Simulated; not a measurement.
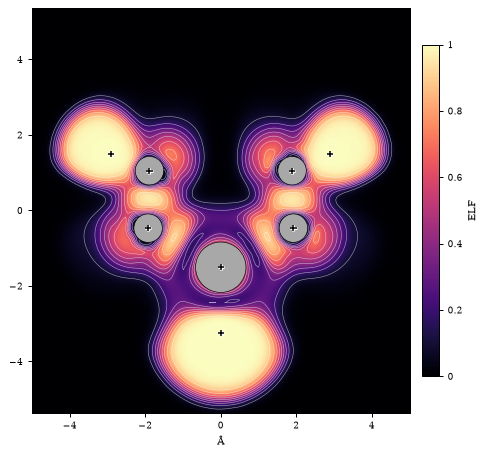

The ELF on a plane through atoms (crosses mark nuclei in the plane; grey discs cover the cores).

Theory: isolated molecule in a Gaussian basis; Kohn-Sham density functional theory, functional PBE0.

Candidates:
A. C4H11In
B. F2Ga2H4S2
C. FH9Si3Sn

Question: Which system is this?

Answer: Candidate A: C4H11In on the plane of atoms C2, In5 and C3, which holds C, In and H. C–C (1.52 Å): the ELF peaks at about 0.95 between the atoms, as expected for a covalent bond. C–In (2.19 Å): the ELF peaks at about 0.90 in the valence shell of C, 0.7 Å from its nucleus, and drops to about 0.20 between the two atoms.

Cost: 3 timed runs behind this (inputs of 10 to 16 atoms) took 9.6 to 12 s of wall time each, on 2 threads of Arm Neoverse V1 or Arm Neoverse V2. The hosts were shared with other jobs. The program was a development build.
